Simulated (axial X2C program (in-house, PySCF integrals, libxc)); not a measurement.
Relativistic diatomic calculation for MtS

- system: MtS, single determinant with M_S = 3/2 and |Λ| = 2.
- method: BLYP, spin-free X2C-1e, Mt dyall-v3z, S dyall-v3z (cores contracted) (axial X2C program (in-house, PySCF integrals, libxc))

## Input
```
{"zs": [109, 16], "q": 0, "bas": ["dyall-v3z", "dyall-v3z"], "levels": ["PBE0", "HF", "BLYP", "TPSS"], "cc": false, "r0": 2.19, "npts": 10, "nst": 2, "ntry": 6}
```

The line is the task of a batch: nuclear charges, charge, bases, the levels to run, a first guess of the distance and further settings. This report covers BLYP without spin-orbit coupling. The log is that of the reference distance 2.105 Å.

Hardware: 1 thread of Arm Neoverse N1, 98 GiB of memory available, shared host.

Launched within a batch (the task file carries these settings):
```bash
python <driver script> task.json out
```

## Output
```
spin-free X2C-1e  BLYP
basis functions 249  fitting functions 1224  grid points 5078
iter        total energy     max residual
   1     -44090.364429602     8.58e-01
   2     -44090.373962440     1.58e-02
   3     -44090.375562182     8.08e-02
   4     -44090.375768935     5.47e-02
   5     -44090.375918284     1.62e-02
   6     -44090.375936763     2.61e-03
   7     -44090.375937743     1.61e-04
   8     -44090.375938054     3.06e-04
   9     -44090.375938071     6.13e-05
  10     -44090.375938084     3.75e-05
  11     -44090.375938084     1.44e-05
converged
one-electron -60263.82403243  Coulomb 16442.85671787  exact exchange 0.00000000  xc functional -707.83382820  nuclear repulsion 438.42520468
```

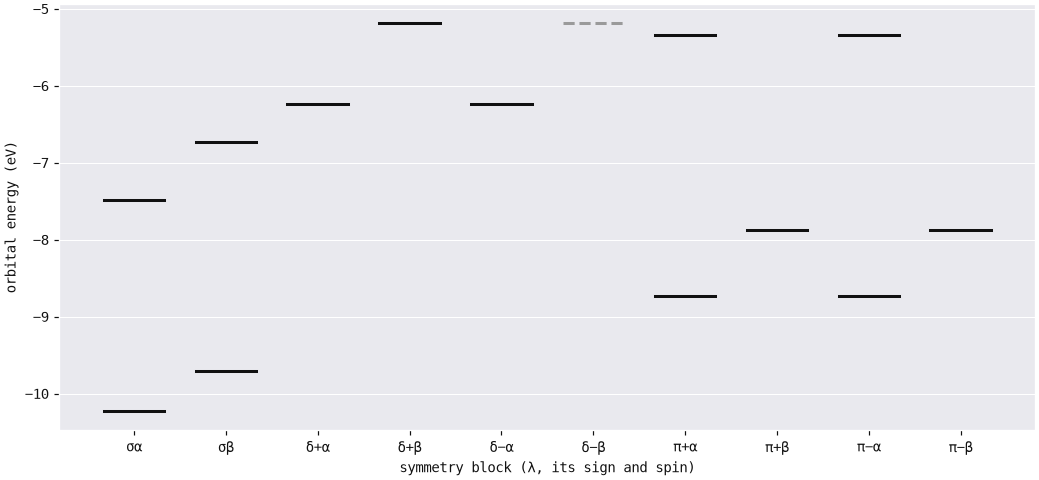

*Orbital energies near the frontier at 2.10 Å, filled (solid) and empty (dashed); a label such as π−α means λ = −1 and α spin.*

The highest filled orbital (δ+β; 99 % Mt d) lies at −5.19 eV, the lowest empty one (δ−β; 99 % Mt d) at −5.19 eV.

## Outcome

- outcome: not converged in a step after the SCF shown
- largest ⟨S²⟩ along the curve: 3.76
- wall time: 8 s
- peak memory: 0.49 GiB

## What went wrong

The SCF whose log is shown converged, but a later step did not. The run therefore gave no full result.
